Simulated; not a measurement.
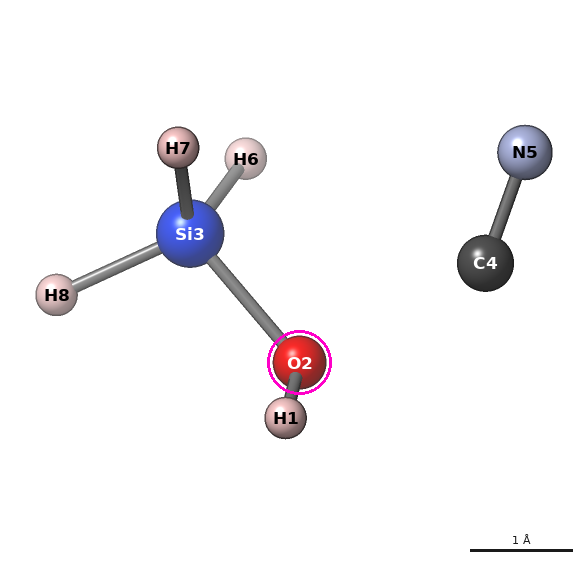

Orthographic view. Distant atoms are faded towards the background colour. Charge 0, doublet. Computed geometry: PBE0-D4/def2-TZVP optimisation.

Which atoms are bonded to the circled atom?

The circled atom is O2; it is bonded to H1, Si3.

Which two atoms are farthest apart in space?

N5 and H8, 4.99 Å.

Which atom is farthest from the viewer?

H6, 1.5 Å behind the mean position.

Of H1 and O2, which is nearer the viewer?

H1; the bond to O2 points away from the viewer, so it looks shorter than its 0.96 Å.

Time and hardware: the PBE0-D4/def2-TZVP run behind this (8 atoms in its input) took 2.6 min (wall time) on 4 threads of Intel Xeon at 2.5 GHz. The host was shared, so the time is rough. The program was a development build.
